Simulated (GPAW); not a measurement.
# What passes: Al chain with a Na atom on top of one atom

The transmission of an Al chain with a Na atom on top of one atom, at zero bias (PBE in GPAW, DZP basis). The grey steps count the channels that the perfect lead has open at each energy, the most that could pass. The atoms stand where they were built, without relaxation. Both spins are treated alike.

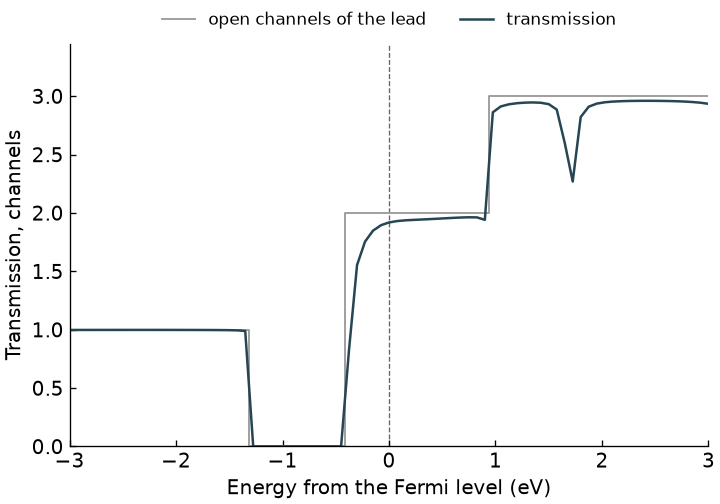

At the Fermi level the lead offers two channels for each spin, of which 1.92 get through. That makes a conductance of 1.92 G₀ (G₀ = 2e²/h). From 0.0 to 1.6 eV over 95 % of what the lead offers passes. The leads are straight, evenly spaced chains, which a free chain of such atoms needn't be.

Values given without a source come from calculations.

Measured cost: 90 s on 1 thread of Intel Xeon Platinum 8259CL at 2.50GHz (Skylake/Cascade Lake), shared host (GPAW, transmission, PBE, LCAO, NaAl13, 14 atoms, k-mesh 1×1×3, basis dzp, transverse mesh 1×1).
